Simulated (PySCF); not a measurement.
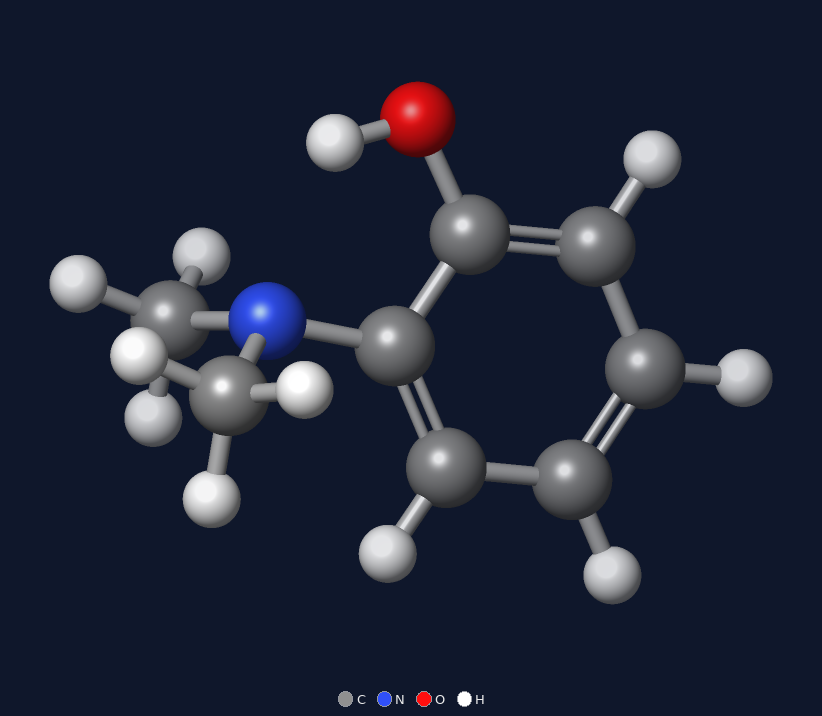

The computed structure is the end point of a PBE0-D3(BJ)/def2-SVP optimisation. No frequency run is at hand to confirm it as a minimum.

Draw it as a skeletal formula.

SMILES: CN(C)c1ccccc1O

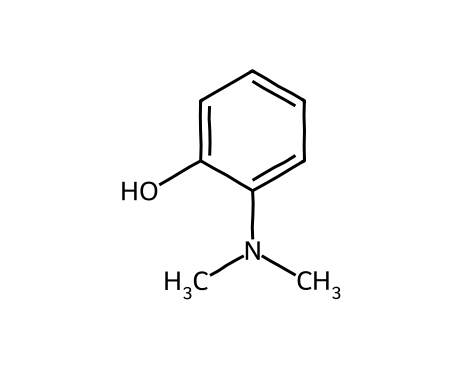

Timing: the PBE0-D3(BJ)/def2-SVP geometry optimisation behind this (21 atoms in its input) needed 4.6 min (wall time) on one thread (processor not recorded).
